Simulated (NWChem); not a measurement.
## Energy and gradient calculation, with input and output: C3H8Si

System: C3H8Si.
Method: B3LYP/6-31G*, RKS (NWChem 7.3.0).

The geometry comes from this level: PBE0-D4/def2-TZVP.

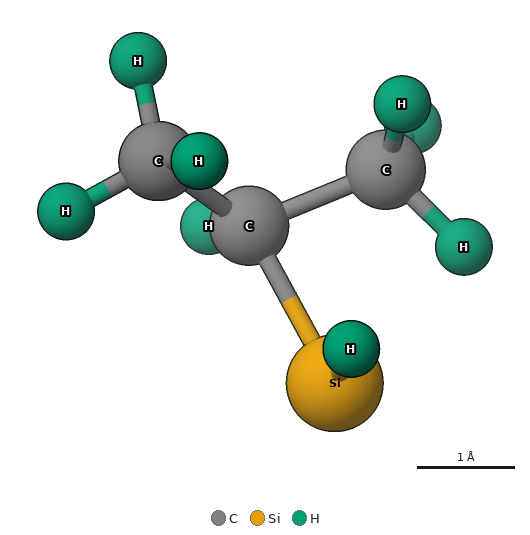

**Figure 1.** The structure (ball-and-stick view, seen at a tilt). Bond lengths as drawn: C–C 1.51 to 1.53 Å, C–H 1.09 to 1.15 Å, C–Si 1.90 Å and H–Si 1.53 Å.

### Input file
```python
from ase import Atoms
from ase.calculators.nwchem import NWChem

system = Atoms(['C', 'C', 'C', 'Si', 'H', 'H', 'H', 'H', 'H', 'H', 'H', 'H'], positions=[
    [-0.253100, 0.907000, -1.062800],
    [0.097600, -0.436300, -0.460200],
    [0.789900, -0.357500, 0.904100],
    [-1.169000, -1.505700, 0.467600],
    [-0.840100, 0.787500, -1.976500],
    [-0.850600, 1.498900, -0.364400],
    [0.640200, 1.486400, -1.322400],
    [0.694200, -1.034400, -1.150400],
    [0.750400, 0.645900, 1.325000],
    [0.284700, -1.010900, 1.698600],
    [1.807500, -0.747500, 0.908500],
    [-1.874800, -0.288600, 1.067000],
])

calc = NWChem(
    label='c3h8si',
    theory='dft',
    memory='2200 mb',
    basis='6-31G*',
    basispar='spherical bse',
    dft={'xc': 'b3lyp', 'mult': '1', 'grid': 'xfine', 'convergence': 'energy 1e-08', 'iterations': '100', 'mulliken': None},
)
system.calc = calc

forces = system.get_forces()
print("Total energy (eV):", round(system.get_potential_energy(), 6))
print("forces (eV/A):")
for s, f in zip(system.symbols, forces):
    print(f"{s:2s} {f[0]:10.5f} {f[1]:10.5f} {f[2]:10.5f}")
print("dipole (e A):", system.get_dipole_moment().round(4))
```

### File c3h8si.nwi
```
title "c3h8si"

permanent_dir c3h8si

scratch_dir c3h8si

start c3h8si

geometry units angstrom nocenter noautosym noautoz
  C  -2.5309999999999999e-01 9.0700000000000003e-01 -1.0628000000000000e+00
  C  9.7600000000000006e-02 -4.3630000000000002e-01 -4.6020000000000000e-01
  C  7.8990000000000005e-01 -3.5749999999999998e-01 9.0410000000000001e-01
  Si -1.1690000000000000e+00 -1.5057000000000000e+00 4.6760000000000002e-01
  H  -8.4009999999999996e-01 7.8749999999999998e-01 -1.9764999999999999e+00
  H  -8.5060000000000002e-01 1.4988999999999999e+00 -3.6440000000000000e-01
  H  6.4019999999999999e-01 1.4863999999999999e+00 -1.3224000000000000e+00
  H  6.9420000000000004e-01 -1.0344000000000000e+00 -1.1504000000000001e+00
  H  7.5039999999999996e-01 6.4590000000000003e-01 1.3250000000000000e+00
  H  2.8470000000000001e-01 -1.0108999999999999e+00 1.6986000000000001e+00
  H  1.8075000000000001e+00 -7.4750000000000005e-01 9.0849999999999997e-01
  H  -1.8748000000000000e+00 -2.8860000000000002e-01 1.0669999999999999e+00
end

memory 2200 mb

basis spherical bse noprint
   * library 6-31G*
end

dft
  xc b3lyp
  mult 1
  grid xfine
  convergence energy 1e-08
  iterations 100
  mulliken
end

task dft gradient
```

Machine: 1 thread of Intel Xeon (Granite Rapids), 16 GiB of memory available, shared host.

Launched with:
```bash
export ASE_NWCHEM_COMMAND="nwchem PREFIX.nwi > PREFIX.nwo"
python run.py
```

### Output
```
Total energy (eV): -11117.404196
forces (eV/A):
C    -0.04926    0.19700   -0.09251
C     0.06726   -0.17951   -0.12413
C     0.21654    0.02977    0.30087
Si   -0.46352   -0.33178    0.02540
H    -0.06510   -0.00026   -0.11282
H    -0.05111    0.08881    0.04391
H     0.08778    0.08526   -0.03929
H     0.06911   -0.03924   -0.07497
H     0.04242    0.10207    0.06304
H     0.07765    0.04870   -0.00427
H     0.12953   -0.01100   -0.00684
H    -0.06119    0.01018    0.02165
dipole (e A): [ 0.304   0.2605 -0.046 ]
```

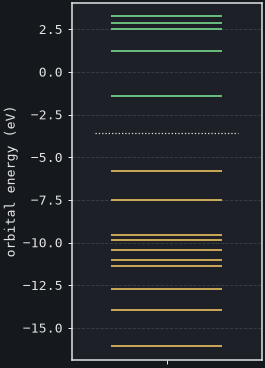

**Figure 2.** Orbital energies near the frontier; the dotted line parts filled from empty levels, and levels within 0.02 eV of each other stand side by side. Highest filled −5.79 eV, lowest empty −1.40 eV, 4.39 eV apart.

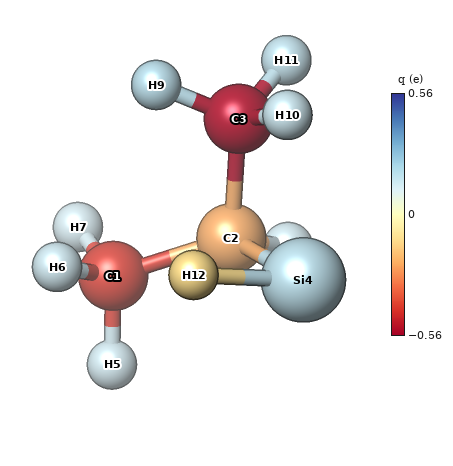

**Figure 3.** Mulliken charges, as the colour of each atom (ball-and-stick view, seen at a tilt; atoms are numbered from 1 in the order of the input; Mulliken charges depend strongly on the basis). By element: C −0.53 to −0.23, Si +0.18 and H −0.11 to +0.20 e.

### Results in brief

| quantity | value |
| --- | --- |
| outcome | converged |
| total energy | −408.557072 hartree |
| basis functions | 76 |
| largest force | 0.571 eV/Å |
| HOMO | −5.79 eV |
| LUMO | −1.40 eV |
| dipole moment | 1.94 D |
| wall time | 35 s |
| peak memory | 0.15 GiB |
